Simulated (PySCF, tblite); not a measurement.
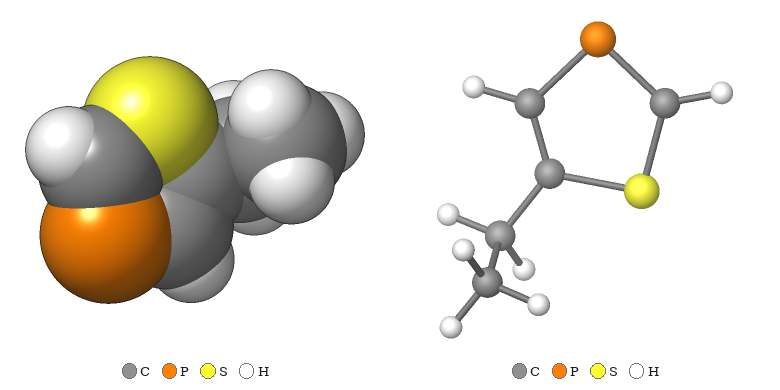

Two views of one molecule.

Computed geometry: GFN2-xTB optimisation. A GFN2-xTB frequency run at this geometry shows a minimum.

> Give the formula.

C5H7PS, 14 atoms: 5 carbon, 7 hydrogen, 1 phosphorus and 1 sulfur.

> What is its SMILES?

CCc1cpcs1

> Does it have rings?

Independent rings (smallest set): 1 of 5 members, 1 of them aromatic.

The parts below concern this one geometry. Atoms keep their numbers from picture to picture.

Shape

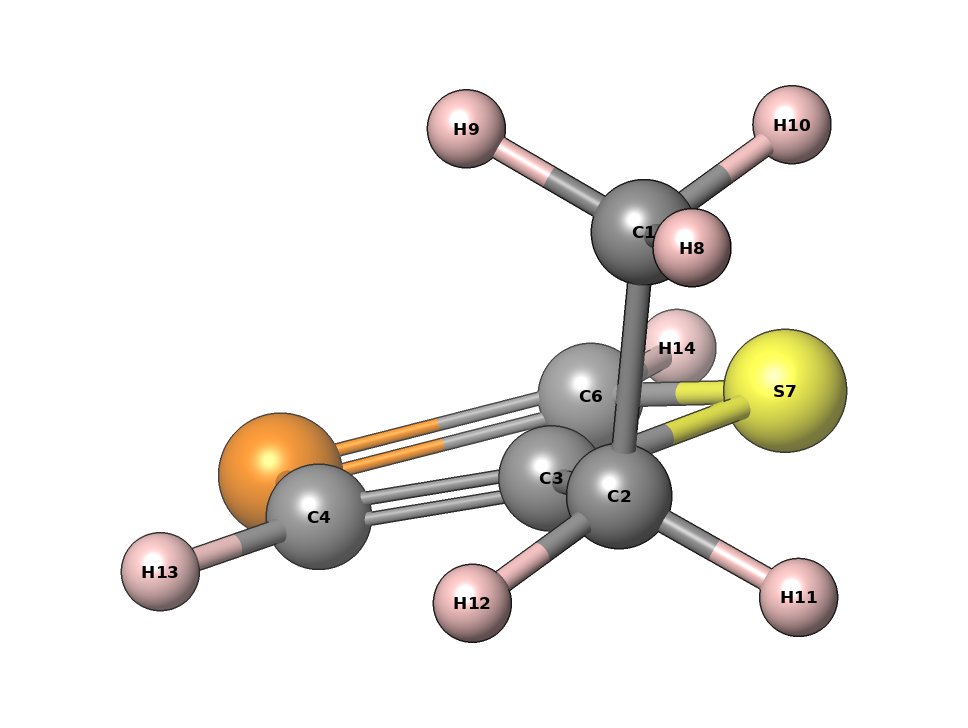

C3 lies behind C2. The molecule seen a little off the C2–C3 bond, C2 in front. Depth is shown by fading: the farther an atom, the more it takes the colour of the background. A GFN2-xTB frequency run at this geometry shows a minimum.

> What is the torsion angle C1–C2–C3–S7? The sign is positive where the front bond must turn clockwise to cover the back bond.

75°, synclinal (gauche).

Electronic properties

A GFN2-xTB frequency run at this geometry shows a minimum. Level of theory: PBE0/pcSseg-1, gas phase (PySCF 2.14.0).

What does the calculation give?

- dipole moment: 1.92 D
- HOMO energy (Kohn–Sham orbital): −6.76 eV
- LUMO energy (Kohn–Sham orbital): −1.27 eV
- HOMO–LUMO gap: 5.49 eV

NMR shielding

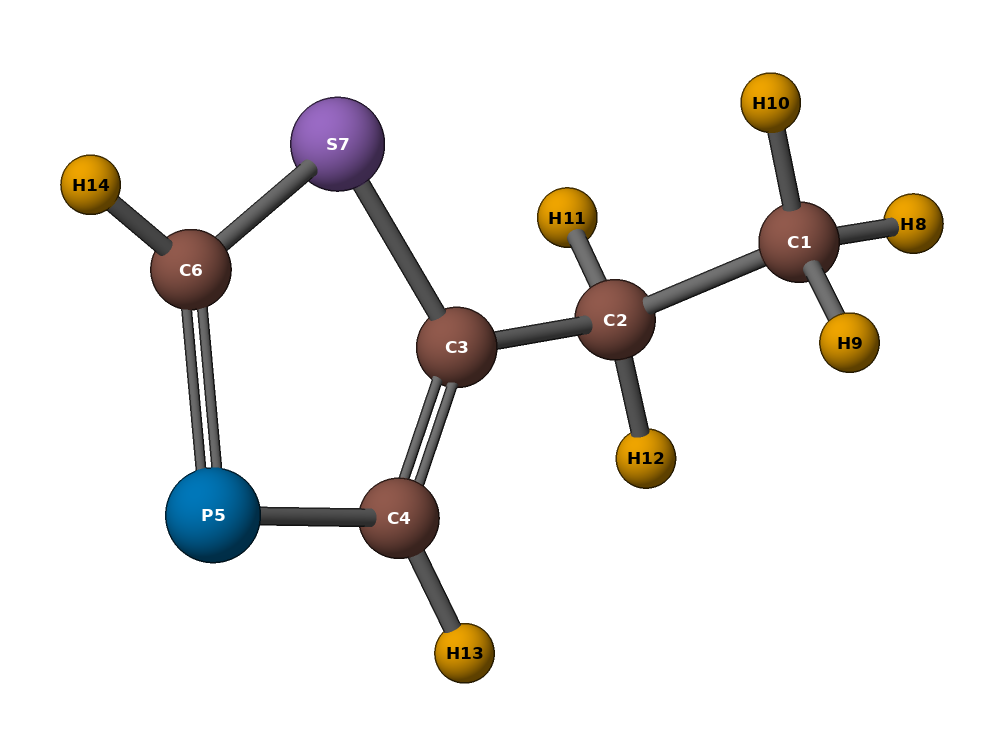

The questions are on isotropic NMR shieldings of the H atoms. A GFN2-xTB frequency run at this geometry shows a minimum. Level of theory: GIAO PBE0/pcSseg-1 NMR shielding, non-relativistic, gas phase (PySCF 2.14.0).

> Which H atom is the most shielded (lowest chemical shift)?

H9 (30.38 ppm).

> Which H atom is the least shielded (highest chemical shift)?

H14 (23.08 ppm).

> How wide is the range of H shifts?

7.30 ppm.

Give the isotropic NMR shieldings of the H atoms atom by atom.

```csv
atom,σ (ppm)
H8,30.25
H9,30.38
H10,30.36
H11,28.51
H12,28.64
H13,23.83
H14,23.08
```

Ring current

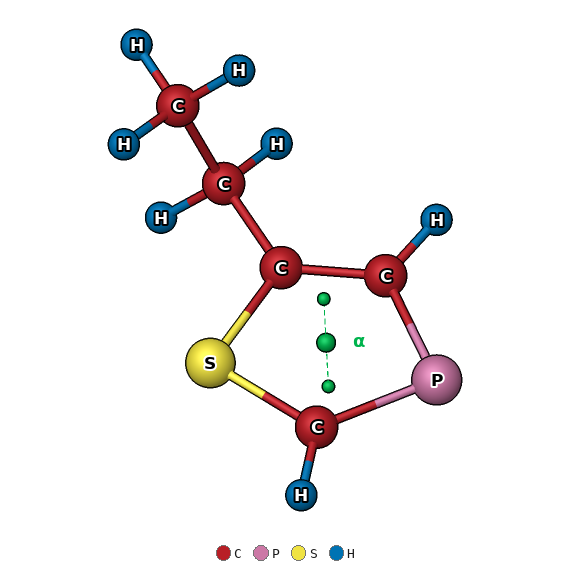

The small points mark where nucleus-independent chemical shifts (NICS) were computed: at the centre of each lettered ring and 1 Å above and below it. A GFN2-xTB frequency run at this geometry shows a minimum. Level of theory: GIAO PBE0/pcSseg-1 NMR shielding, non-relativistic, gas phase (PySCF 2.14.0).

Give NICS(0), NICS(1) and the out-of-plane component NICS(1)zz for each ring (means of the two sides).

```csv
ring,members,NICS(0),NICS(1),NICS(1)zz
α,C3PS,−11.2,−11.1,−25.3
```

Values in ppm.

> What do the values say about the ring currents?

Ring α: diatropic, as in an aromatic ring. NICS is one index among several.

The geometry is semi-empirical. Around P such bond lengths and angles can be off by a tenth of an ångström or more and by several degrees, and values that hang on the shape move with them.

Timing: one of the runs behind this, the PBE0/pcSseg-1 NMR shielding run (14 atoms in its input), took 77 s of wall time on one thread (processor not recorded).
